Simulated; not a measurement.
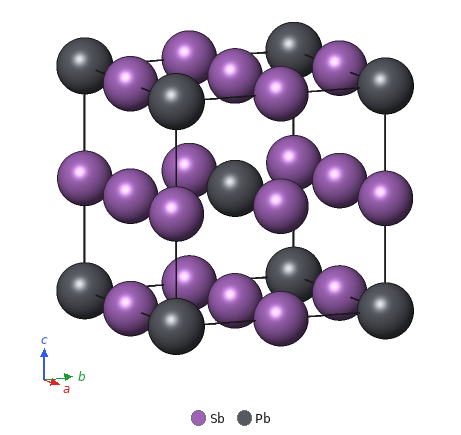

Drawn in the spheres-only manner and seen slightly off an axis. The box is the conventional unit cell; atoms on or close to its faces, edges and corners are drawn wherever they repeat. Cell: a = 6.30 Å, b = 6.30 Å, c = 6.30 Å, α = 90.00°, β = 90.00°, γ = 90.00°.

Origin of the cell: a structure type filled with these elements by a generator (whether the compound takes this form wasn't checked). Earlier steps of the study may have refined or changed the cell and positions. A calculation with the program used it as input.

> Caption:

The solid is Sb3Pb. Space group: Im-3m (No. 229). Lattice: body-centred cubic. Content of the cell: 6 Sb, 2 Pb (Z = 2). Sb is coordinated by four Sb and two Pb in an octahedral arrangement (about 3.1 Å to Sb, 3.1 Å to Pb). About every Pb there are six Sb in an octahedral arrangement at about 3.1 Å.

All computed values are from the program, DFT r2SCAN, scalar-relativistic, plane waves, PAW. Settings: plane waves up to 500 eV, k-points about 0.14 Å⁻¹ apart, Gaussian smearing of 0.1 eV, no spin polarisation.

> What does the calculation say: metal or gapped?

A metal: bands cross the Fermi level.

> What are the atomic charges by Bader's partition?

Sb -0.13 e; Pb +0.39 e.

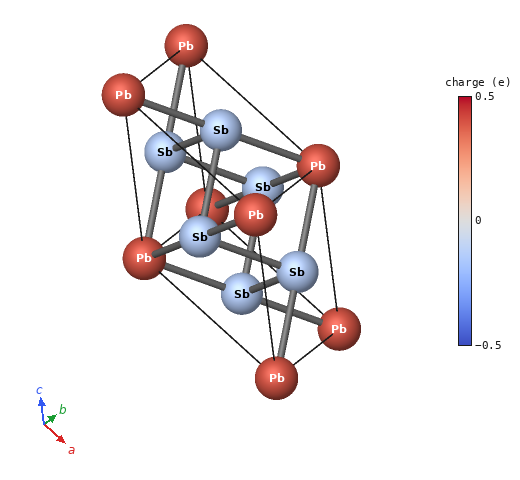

The atoms coloured by those charges. The run's cell of 4 atoms is drawn, so axes and origin can differ from the first picture.

> Is the structure relaxed at this level of theory?

No. All forces vanish to within 0.01 eV/Å. The pressure is -1.2 GPa, so the cell would contract.

Cost: the r2SCAN single point behind this (4 atoms in its input) took 93 s of wall time on one thread of Arm Neoverse V1, with a peak memory of 0.77 GiB. The command was `dft run input.yaml --threads 1 --pin off --max-ram 3072MiB --backend cpu --events-out ev --progress --plain --runs-dir out`. The host was shared, and the program was a development build.
